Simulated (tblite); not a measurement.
# Run report: C3H8O3S, molecular dynamics (part 1 of 2)

The run: molecular dynamics of C3H8O3S, SMILES CC(C)S(=O)(=O)O. Method and program: GFN2-xTB Langevin dynamics, gas phase (tblite 0.8.0).

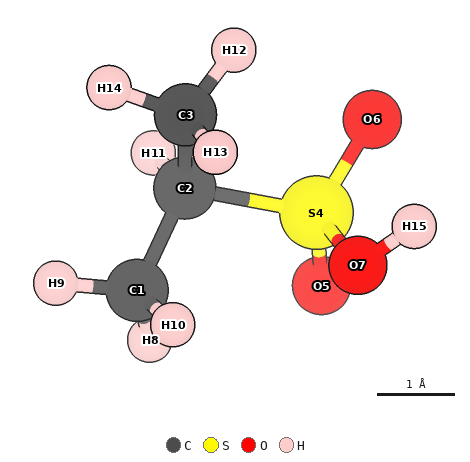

The starting structure (ball-and-stick view, seen at a tilt; atoms are numbered from 1 in the order of the input). Bond lengths as drawn: C–C 1.51 Å, C–H 1.09 Å, C–S 1.81 Å, H–O 0.96 Å and O–S 1.43 to 1.62 Å.

## Summary

| quantity | value |
| --- | --- |
| outcome | finished |
| mean temperature over the second half | 290 K |
| trajectory | 25 frames kept, 8100 fs |
| hardware | 1 CPU thread, shared host |
| wall time | 32 s |
| peak memory | 0.46 GiB |

## The input
```
{"job": {"dt": 1.5, "steps": 5000, "equilibration": 400, "friction": 0.005, "h_mass": 4.0, "temperature": 300, "xc": "GFN2-xTB", "basis": "xTB", "kind": "md"}, "charge": 0, "multiplicity": 1}
C     -1.093009    -0.888756     0.761122
C     -0.452638    -0.266747    -0.456600
C     -0.697104     1.213348    -0.631373
S      1.335762    -0.494238    -0.264751
O      1.631519    -1.869296    -0.026096
O      2.056710     0.188274    -1.299811
O      1.613076     0.340014     1.101454
H     -0.747963    -1.914371     0.862955
H     -2.178272    -0.881521     0.680385
H     -0.799360    -0.339446     1.652240
H     -0.690507    -0.821002    -1.363686
H     -0.045481     1.595808    -1.413597
H     -0.478865     1.739374     0.295316
H     -1.732134     1.407085    -0.906215
H      2.260610     1.023433     0.921010
```

The first line tells a small driver script what to run in tblite; the rest is the geometry in Å.

Launch command:
```bash
OMP_NUM_THREADS=1 python <driver script> task.json out
```

## What the program printed
```
t/fs     T/K   E - E0/eV
     0.0    324.8    -0.0000
   337.5    237.6     0.6773
   675.0    375.5     0.4269
  1012.5    256.5     0.3938
  1350.0    319.7     0.3941
  1687.5    332.6     0.4966
  2025.0    270.2     0.4423
  2362.5    354.7     0.3051
  2700.0    299.7     0.5394
  3037.5    264.7     0.5366
  3375.0    194.4     0.6372
  3712.5    183.8     0.6829
  4050.0    253.0     0.4894
  4387.5    261.9     0.3934
  4725.0    318.8     0.3747
  5062.5    320.5     0.4967
  5400.0    297.8     0.4797
  5737.5    346.8     0.4139
  6075.0    388.5     0.3890
  6412.5    259.7     0.7211
  6750.0    218.7     0.4628
  7087.5    324.5     0.3986
  7425.0    327.8     0.4360
  7762.5    137.6     0.6639
  8100.0    308.5     0.4801
```

## Trajectory as extended XYZ (Å, eV, eV/Å), 25 frames, from step=0 to step=5400
```
15
Properties=species:S:1:pos:R:3:forces:R:3 step=0 time_fs=0.0 energy=-706.44070 temperature=324.8
C    -1.0930   -0.8888    0.7611   -0.0010   0.0000   0.0000
C    -0.4526   -0.2667   -0.4566    0.0030   0.0000  -0.0020
C    -0.6971    1.2133   -0.6314    0.0000   0.0020   0.0000
S     1.3358   -0.4942   -0.2648    0.0020   0.0010   0.0020
O     1.6315   -1.8693   -0.0261    0.0010   0.0020   0.0010
O     2.0567    0.1883   -1.2998   -0.0010  -0.0010  -0.0010
O     1.6131    0.3400    1.1015    0.0020   0.0020   0.0010
H    -0.7480   -1.9144    0.8630    0.0000   0.0000   0.0000
H    -2.1783   -0.8815    0.6804   -0.0010   0.0000   0.0000
H    -0.7994   -0.3394    1.6522    0.0000  -0.0010   0.0010
H    -0.6905   -0.8210   -1.3637   -0.0030  -0.0020  -0.0020
H    -0.0455    1.5958   -1.4136   -0.0010  -0.0010   0.0010
H    -0.4789    1.7394    0.2953   -0.0010  -0.0020   0.0000
H    -1.7321    1.4071   -0.9062    0.0010   0.0010   0.0000
H     2.2606    1.0234    0.9210   -0.0010  -0.0030   0.0000
15
Properties=species:S:1:pos:R:3:forces:R:3 step=225 time_fs=337.5 energy=-705.76344 temperature=237.6
C    -0.6652   -0.8964    0.5432   -0.9990   0.3160   0.4260
C     0.2121   -0.2717   -0.5348    0.1990  -2.5220  -0.3920
C     0.0251    1.1903   -0.5782   -0.4740   0.8220  -3.1830
S     1.9499   -0.4994   -0.0591    0.3950  -0.9210  -0.6720
O     2.2192   -1.9190   -0.0462   -0.0650   0.8490   0.4800
O     2.7688    0.3050   -0.9137    0.2380   0.0820  -0.4030
O     2.1472    0.1975    1.3793    0.3770   0.3670   0.5760
H    -0.2916   -1.8997    0.8209   -0.5730   0.4300  -0.4760
H    -1.8108   -0.8626    0.2622    2.2880  -0.3650   0.4380
H    -0.5451   -0.2740    1.4611   -0.2290  -0.4320  -0.5640
H     0.2444   -0.9769   -1.4987   -0.3890   1.9380   1.5870
H     0.7948    1.6612   -1.2912   -1.1020  -0.5400   1.1390
H     0.1144    1.5684    0.4042    0.1590   0.5470   0.7470
H    -1.0066    1.3972   -0.9856    0.9830   0.1470   0.4130
H     2.8991    0.8330    1.3532   -0.8090  -0.7180  -0.1160
15
Properties=species:S:1:pos:R:3:forces:R:3 step=450 time_fs=675.0 energy=-706.01379 temperature=375.5
C     0.1415   -0.9144    0.9978    1.8120   0.7000   1.5760
C     0.7722   -0.5487   -0.3169    0.2390  -2.0750   0.1670
C     0.4388    0.7004   -0.9903   -0.2300   2.4190  -0.3670
S     2.5735   -0.4345    0.0395   -0.0470  -1.1140  -1.4670
O     2.9462   -1.5951    0.7763    0.3880  -0.6150   0.4130
O     3.4007   -0.1219   -1.1065   -0.7940   0.1260   0.6670
O     2.5538    0.7525    1.0739    0.7970   0.9010   1.3690
H     0.5415   -1.8411    1.4415   -0.1660   0.0830  -0.7480
H    -0.9001   -0.9602    0.9198   -1.4460  -0.0620  -0.0180
H     0.4539   -0.1734    1.7505   -0.5050   0.1260  -0.1970
H     0.5140   -1.4305   -0.9324    0.8610   0.4000  -0.3320
H     1.2556    0.9238   -1.7042   -0.4730  -0.0090   0.3070
H     0.3510    1.5657   -0.2860    0.3630  -0.6680  -0.3290
H    -0.5056    0.7142   -1.5288   -0.0530  -0.3540  -0.1260
H     3.1845    0.5864    1.8171   -0.7450   0.1420  -0.9160
15
Properties=species:S:1:pos:R:3:forces:R:3 step=675 time_fs=1012.5 energy=-706.04685 temperature=256.5
C     0.4006   -1.1235    1.6234   -0.8620  -0.6980   0.5680
C     0.9387   -1.3556    0.2742    0.3030  -0.0070  -1.8370
C     0.4372   -0.4302   -0.8393    0.7760  -0.5700  -0.3260
S     2.7479   -1.1577    0.2578   -0.1120  -1.2730   0.8970
O     3.3360   -1.9481    1.3337   -0.2310   0.7080  -1.0830
O     3.2131   -1.3852   -1.0894    0.1300   0.5150   0.8410
O     2.8078    0.3742    0.7514    2.0180   0.8510   0.8440
H     0.7060   -1.9050    2.3094    0.2210  -0.0590   0.1070
H    -0.6830   -1.1556    1.5684   -0.2820   0.0170   0.0820
H     0.6770   -0.1757    2.0267    0.3410   0.6180   0.0950
H     0.9059   -2.3863   -0.1067   -0.3800   0.1140   0.4280
H     1.1846   -0.5319   -1.6092    0.4820   0.0790  -0.4360
H     0.4458    0.6026   -0.5648   -0.2520   0.4690   0.4460
H    -0.4711   -0.6979   -1.3627   -0.4730  -0.1660   0.6180
H     3.6159    0.5942    1.3333   -1.6800  -0.6000  -1.2470
15
Properties=species:S:1:pos:R:3:forces:R:3 step=900 time_fs=1350.0 energy=-706.04663 temperature=319.7
C     0.4519   -1.5520    1.6858    0.1840   1.2040   0.3190
C     0.8162   -2.0286    0.3096   -1.0730   0.3110  -1.3940
C    -0.1210   -1.6505   -0.8732    0.7810   0.8240  -0.2150
S     2.4604   -1.4610   -0.1948   -1.4590   1.0240   1.9010
O     3.4332   -1.8453    0.7595    0.7550  -0.2550   0.5860
O     2.7320   -1.7395   -1.5445    0.2540  -0.0320  -1.5050
O     2.1704    0.1551    0.0388    2.3640   0.5530  -1.3070
H     1.2637   -1.7836    2.3708    0.0180  -0.1800  -0.0030
H    -0.4929   -1.8763    2.1324    0.2100  -0.4500  -0.5350
H     0.3815   -0.4563    1.6668    0.0850  -0.1280  -0.0810
H     0.9348   -3.0814    0.2669    0.1650  -1.1130   0.1590
H     0.4811   -1.6623   -1.8357   -0.7480  -0.2430   1.1950
H    -0.5041   -0.6114   -0.7774    0.2590  -0.6850   0.1240
H    -0.9675   -2.3323   -0.9378    0.1620   0.0860  -0.0440
H     3.0099    0.6400   -0.2911   -1.9570  -0.9170   0.8000
15
Properties=species:S:1:pos:R:3:forces:R:3 step=1125 time_fs=1687.5 energy=-705.94414 temperature=332.6
C     0.6905   -1.5370    1.7465    1.4440  -1.0550   0.3240
C     0.7745   -2.0104    0.2842   -0.9080   0.7600   1.6620
C    -0.5689   -1.8667   -0.4122    0.5340  -0.9800   0.4060
S     1.9381   -1.0639   -0.6552    2.4350   0.5220   0.7800
O     3.1341   -0.6337    0.1103   -1.9200  -0.9590  -1.2390
O     2.1520   -1.7988   -1.8728    0.1220   0.4780   0.1940
O     1.1483    0.3061   -0.9922    0.7800   0.3720  -0.9270
H     1.5760   -1.9220    2.3477   -0.9480   0.3780  -0.8070
H    -0.1986   -1.9183    2.2258   -0.2350   0.0370   0.0060
H     0.7501   -0.4846    1.8024   -0.2150   1.0970   0.0390
H     1.2426   -2.9547    0.3797    0.0350  -1.2040  -0.7860
H    -0.5151   -2.0551   -1.4581    0.4250  -0.0130  -0.8620
H    -0.8936   -0.8725   -0.2490   -0.4590   0.8680   0.0980
H    -1.2961   -2.5765   -0.0429   -0.1570  -0.0900   0.4160
H     1.7904    0.7489   -1.5980   -0.9320  -0.2130   0.6950
15
Properties=species:S:1:pos:R:3:forces:R:3 step=1350 time_fs=2025.0 energy=-705.99839 temperature=270.2
C     0.6259   -0.7285    1.3413   -2.1710  -0.7250   0.2860
C     0.6687   -1.7144    0.2122   -0.4510  -0.8650  -0.8730
C    -0.5242   -1.8063   -0.7144    0.0820   3.1540  -0.0840
S     2.0555   -1.1567   -0.8385    0.9000  -0.4940   0.2920
O     3.2184   -1.3713   -0.0358    0.1370   0.3320   0.0720
O     2.1685   -1.6084   -2.2054   -0.7470   0.0390   0.4690
O     1.7087    0.4160   -0.9177   -0.2640   0.2150  -1.5930
H     1.6168   -0.5316    1.5800    1.5420   0.3850   0.8440
H     0.0208   -1.1250    2.1829    0.7150  -0.1040  -0.2090
H     0.1074    0.1825    1.1098    0.0040   0.5370  -0.5870
H     0.9565   -2.7002    0.5779    0.1600   0.0270  -0.0530
H    -0.2689   -2.2668   -1.6447   -0.0040  -0.6210  -0.2070
H    -0.7435   -0.7100   -0.9765    0.1540  -1.1790   0.0630
H    -1.4377   -2.1220   -0.2671   -0.3470  -0.7820   0.2890
H     1.5118    0.5522   -1.8808    0.2900   0.0800   1.2920
15
Properties=species:S:1:pos:R:3:forces:R:3 step=1575 time_fs=2362.5 energy=-706.13561 temperature=354.7
C     1.0599   -0.9037    2.0913    2.1470   0.1170  -1.6080
C     0.8340   -1.7188    0.8336    0.6960  -0.6320   0.3000
C    -0.4260   -1.4317    0.1047   -1.2570   0.0280   0.0270
S     2.1546   -1.2651   -0.3000   -0.8640   0.0380   0.3740
O     3.3984   -1.3748    0.3420    1.9050  -0.3840   0.7770
O     1.9819   -1.9115   -1.5401   -0.1100  -0.6250  -1.2150
O     1.9130    0.2964   -0.4897    0.8660   1.7260  -0.7180
H     2.1844   -0.9097    2.2521   -1.3030   0.2720  -0.0320
H     0.6002   -1.3235    2.9160   -0.9360  -0.7310   1.5770
H     0.6930    0.0839    1.8960    0.0800   0.5880   0.1900
H     1.0212   -2.7960    1.0480   -0.2420   0.6130  -0.3510
H    -0.5320   -1.9442   -0.8481    0.3170  -0.2380   0.0940
H    -0.4997   -0.3723   -0.1207    0.0950   0.1590   0.0860
H    -1.2818   -1.7020    0.7340   -0.0010   0.0350  -0.1460
H     2.7281    0.7784   -0.8289   -1.3930  -0.9660   0.6450
15
Properties=species:S:1:pos:R:3:forces:R:3 step=1800 time_fs=2700.0 energy=-705.90131 temperature=299.7
C     1.1395   -1.5511    2.5598    0.3360   0.2170   0.1870
C     1.0791   -2.1982    1.2115   -0.6650   0.2450  -1.2950
C    -0.2579   -1.9160    0.5373    0.1520   0.1610  -0.3410
S     2.3886   -1.7205    0.0630   -0.1740  -0.5090   1.1480
O     3.6693   -1.8538    0.6920    0.1540   0.3950  -0.0200
O     2.2225   -2.4899   -1.1309   -0.1860   0.6950  -0.3900
O     1.9963   -0.1556    0.0051    1.9650   1.4450  -1.3940
H     1.9995   -1.9645    3.0250    0.6090  -0.5610   0.9220
H     0.2172   -1.8148    3.0963    0.4730   0.3770   0.0260
H     1.3690   -0.4683    2.5831   -0.7580  -0.4940  -0.5050
H     1.3393   -3.2460    1.1750   -0.3600  -0.4610   0.5630
H    -0.3113   -2.2296   -0.5091    0.5400   0.3610   0.0390
H    -0.4685   -0.8418    0.6463   -0.0300  -0.4720  -0.2530
H    -1.0402   -2.4964    0.9888   -0.3980  -0.0860   0.6190
H     2.7621    0.4424   -0.3160   -1.6580  -1.3130   0.6930
15
Properties=species:S:1:pos:R:3:forces:R:3 step=2025 time_fs=3037.5 energy=-705.90410 temperature=264.7
C     1.6393   -0.9481    2.3848    0.7710   0.0620  -2.0810
C     1.3344   -2.0256    1.3147    1.5380   0.1750   1.7350
C     0.1866   -1.6928    0.4814   -2.4690   0.3600   0.2030
S     2.8521   -2.2019    0.2644   -2.2820   1.1800  -0.8330
O     3.9432   -2.5646    1.0541    1.6230  -0.6110   1.1190
O     2.5772   -2.9050   -0.9447   -0.0380  -0.5260  -0.2290
O     3.0119   -0.6456   -0.1761    0.1640   0.8320  -0.0560
H     2.5714   -1.2416    2.7897    0.8080  -0.3960   0.9790
H     0.8564   -0.9112    3.1220   -0.0640   0.3870   0.0050
H     1.9192   -0.0063    1.8550   -0.9780  -0.4100   0.5860
H     1.2429   -2.9767    1.8930   -0.0150   0.4080  -0.8350
H    -0.1409   -2.5640   -0.0306   -0.1990  -0.8050  -0.7730
H     0.3327   -0.9147   -0.2691    0.2230   0.0360   0.4590
H    -0.7095   -1.4373    1.1486    1.1280   0.0810  -0.8210
H     3.2974   -0.3302   -1.0530   -0.2090  -0.7730   0.5420
15
Properties=species:S:1:pos:R:3:forces:R:3 step=2250 time_fs=3375.0 energy=-705.80349 temperature=194.4
C     1.8177   -0.9105    1.6940    2.4620  -1.1140   0.1270
C     1.4832   -2.0707    0.7643    2.6390   0.8040   0.7390
C     0.1002   -1.9689    0.3520   -1.1450  -0.1820  -2.4740
S     2.7538   -1.9613   -0.6110    0.0410  -1.7290   0.7970
O     4.0506   -1.6093   -0.0303   -1.3160  -0.4700  -0.7950
O     2.5206   -3.1958   -1.3214    0.8370   0.5460   0.3510
O     2.3705   -0.8644   -1.6764   -0.7150   0.3210  -0.2630
H     2.9748   -0.8778    1.8683   -2.0670  -0.3400   0.1760
H     1.2304   -1.0474    2.5979    0.3710   0.5030   0.0940
H     1.6431   -0.0123    1.1623   -0.6530   0.9640  -0.1230
H     1.7927   -3.0333    1.1812   -0.2050   0.1340  -0.0270
H    -0.1891   -2.8186   -0.2949   -0.0180   0.2860   0.4690
H    -0.0238   -1.0731   -0.2754   -0.0520  -0.1310   0.1430
H    -0.5532   -1.8642    1.1841   -0.5690  -0.1820   0.6150
H     2.7735   -0.0209   -1.5356    0.3880   0.5910   0.1700
15
Properties=species:S:1:pos:R:3:forces:R:3 step=2475 time_fs=3712.5 energy=-705.75782 temperature=183.8
C     1.4444   -0.6323    1.3382    2.1500   1.7100   1.1690
C     1.3923   -1.9142    0.6132    0.2630  -0.3950  -0.0030
C     0.0492   -2.3235    0.0638   -0.2450  -2.1010   0.1530
S     2.6165   -1.8385   -0.7949   -0.3710   0.2940   2.1580
O     3.9727   -1.9014   -0.3494    0.1630  -0.1910   0.2920
O     2.2194   -2.7094   -1.8228   -0.3660  -1.4400  -1.3410
O     2.4027   -0.3754   -1.3738   -0.2620   0.6840   0.0170
H     2.4998   -0.1803    1.3846   -0.9830  -1.0810  -0.0670
H     1.1216   -0.6620    2.3849   -0.1260  -0.3360  -0.2840
H     0.9307    0.1530    0.8565   -1.0120   0.6260  -0.6990
H     1.7750   -2.7025    1.2562    0.2910  -0.0950  -0.0890
H     0.1580   -2.4014   -0.9863    0.1060   0.1170  -1.2660
H    -0.8493   -1.7373    0.2234    0.3850   0.2300   0.5950
H    -0.1332   -3.4118    0.3492   -0.1540   1.3850  -0.0100
H     2.9654   -0.5008   -2.1287    0.1600   0.5940  -0.6250
15
Properties=species:S:1:pos:R:3:forces:R:3 step=2700 time_fs=4050.0 energy=-705.95125 temperature=253.0
C     2.4501   -1.3040    1.3641   -3.4960   0.2190   1.1100
C     1.5483   -2.1703    0.4951   -1.4020  -1.5630   1.4560
C     0.0401   -1.8232    0.4566    0.4600  -0.8010   0.6830
S     2.0011   -2.2548   -1.2177    1.6260  -0.3430  -0.9080
O     3.4554   -2.3194   -1.3767   -1.6000   0.6180   0.1190
O     1.2869   -3.2873   -1.9137   -0.0890   0.3500   0.2980
O     1.3958   -0.7963   -1.7079    1.1490   0.0240  -0.9970
H     3.4117   -1.6781    1.3692    1.7560  -0.5650   0.1570
H     1.9512   -1.2926    2.4162    1.1440  -0.1190  -1.4950
H     2.3911   -0.2969    1.0110    0.2650   0.6150  -0.2520
H     1.5875   -3.2468    0.8913    0.2210   1.1860  -0.7550
H    -0.1280   -0.8066    0.2394    0.0510   1.2140  -0.4510
H    -0.4685   -2.0013    1.4135    0.3350  -0.2280  -0.1340
H    -0.4436   -2.4225   -0.3096    0.1180  -0.0730   0.0080
H     1.8150   -0.4788   -2.5500   -0.5370  -0.5340   1.1620
```

Hardware used: one thread of AMD EPYC 7B13. The machine was shared with other jobs.
